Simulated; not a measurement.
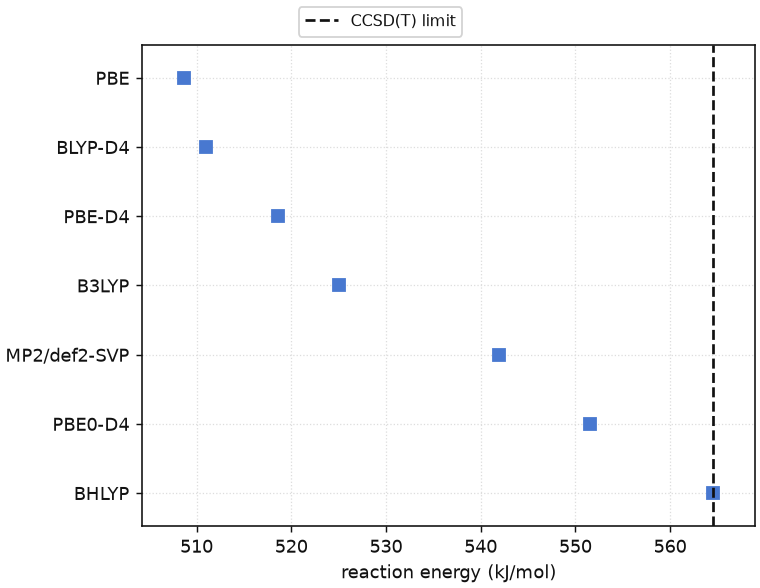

Electronic reaction energy of SiN₂H₅OF (N[Si](N)(O)F) → SiNH₂F (N[Si]F) [singlet] + NH₃O (NO) (SMILES in brackets) at several levels (functionals in def2-TZVPP unless a basis is named), isolated molecules at PBE0-D4 triple-zeta geometries, minima by their frequencies, no zero-point or thermal terms. The line is frozen-core CCSD(T) at the basis limit (MP2 extrapolated from triple and quadruple zeta, plus CCSD(T) less MP2 in a smaller set). No dispersion term is added to PBE, B3LYP and BHLYP. The distance of MP2/def2-SVP to the limit includes basis error. The limit lies 9.6 kJ/mol from CCSD(T)/def2-TZVPP, so the line itself is uncertain by a part of that.

Which level comes closest to the line (CCSD(T) limit), and which misses most?

Answer. Closest BHLYP (564.5 kJ/mol), against 564.5 kJ/mol; farthest PBE (508.7 kJ/mol).

What range do the values span, the line included?

Answer. From 508.7 kJ/mol (PBE) to 564.5 kJ/mol (BHLYP).
